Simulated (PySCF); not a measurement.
**InI: density, localisation and related maps**

```csv
atom,x (Å),y (Å),z (Å)
In,0.0000,0.0000,-1.4579
I,0.0000,0.0000,1.3201
```

Theory: PySCF, PBE0/x2c-TZVPPall, spin-free X2C-1e, Gaussian nucleus, at a bond length of 2.778 Å.

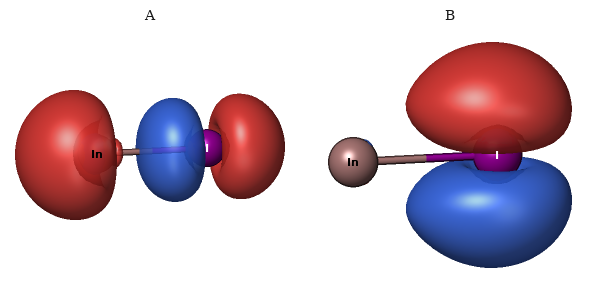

Figure 1. Two frontier orbitals, each drawn at the value that holds 80 % of its norm (red and blue are the two phases), in no order; of a degenerate pair one member is drawn.

> Label each orbital by symmetry, say whether it is occupied, and order them by energy.

Orbital B: π, occupied, −7.14 eV; mainly on I (95 %).
Orbital A: σ, occupied, −6.78 eV; shared between the atoms (In 50 %, I 50 %).

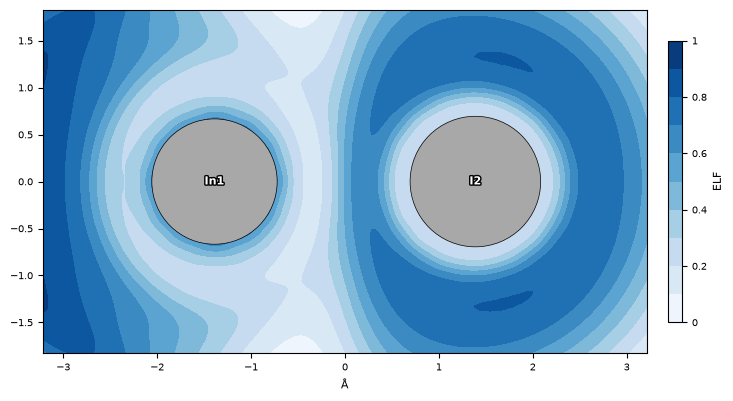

Figure 2. ELF on a plane that holds the molecular axis. Grey discs cover the atomic cores.

> What does the map show?

- Atoms in the plane: In and I.
- In–I (2.78 Å): the ELF peaks at about 0.70 in the valence shell of I, 1.2 Å from its nucleus, and drops to about 0.15 between the two atoms.
- The ELF also peaks beside I2, away from the bonds: lone-pair regions.
